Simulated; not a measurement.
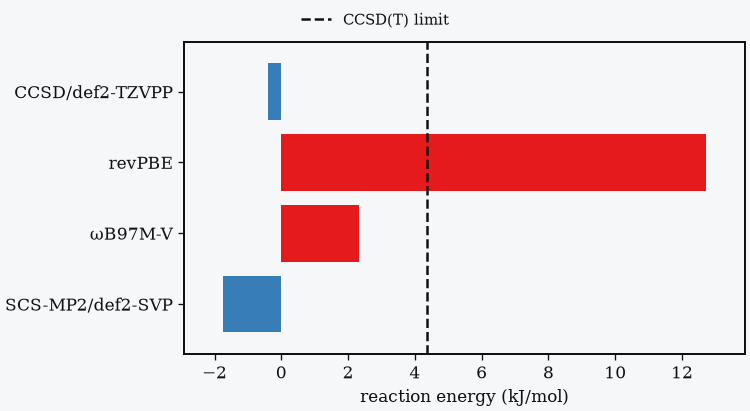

Electronic reaction energy of CH₇NSSi (CN[SiH2]S) + NH₃ (N) → CH₈N₂Si (CN[SiH2]N) + H₂S (S) (SMILES in brackets) at several levels (functionals in def2-TZVPP unless a basis is named), isolated molecules at PBE0-D4 triple-zeta geometries, minima by their frequencies, no zero-point or thermal terms. The line is frozen-core CCSD(T) at the basis limit (MP2 extrapolated from triple and quadruple zeta, plus CCSD(T) less MP2 in a smaller set). No dispersion term is added to revPBE. The distance of CCSD/def2-TZVPP and SCS-MP2/def2-SVP to the limit includes basis error.

Question: What do zero-point energy and temperature add?

Answer: Zero-point change −7.2 kJ/mol; at 298.15 K and 1 bar the CCSD(T) limit plus thermal terms gives an enthalpy of reaction of −3.4 and a free energy of −3.2 kJ/mol (harmonic PBE0-D4 modes, ideal gas).

Question: What range do the values span, the line included?

Answer: From −1.7 kJ/mol (SCS-MP2/def2-SVP) to 12.7 kJ/mol (revPBE).

Note: one conformer of each flexible molecule.
